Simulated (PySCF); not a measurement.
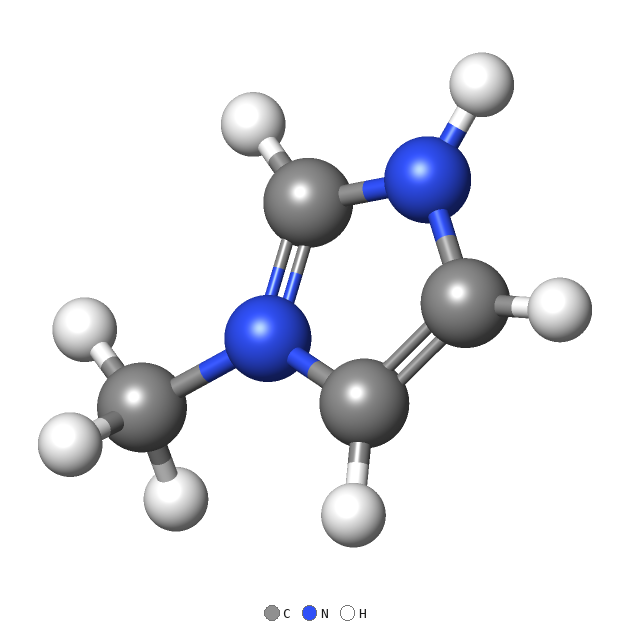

(Drawn from a calculation with PySCF.)

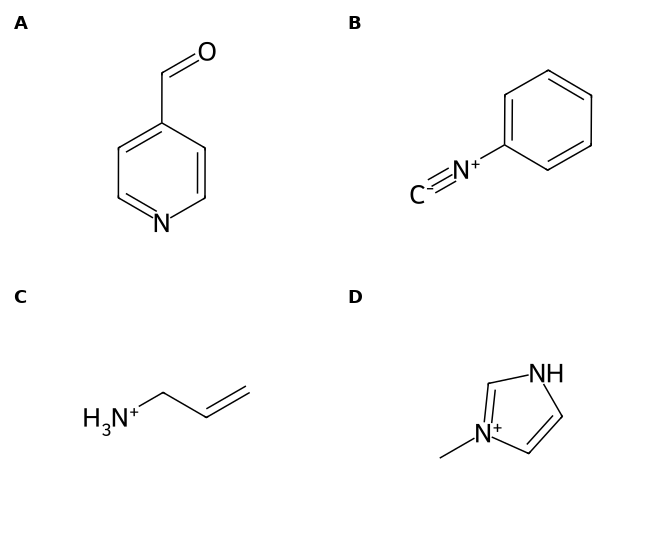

Which structural formula matches the 3D model?

Answer. D, `C[n+]1cc[nH]c1`.

Timing: 4 timed runs behind this (inputs of 12 to 13 atoms) took 12 to 69 s of wall time each, on one thread (processor not recorded).
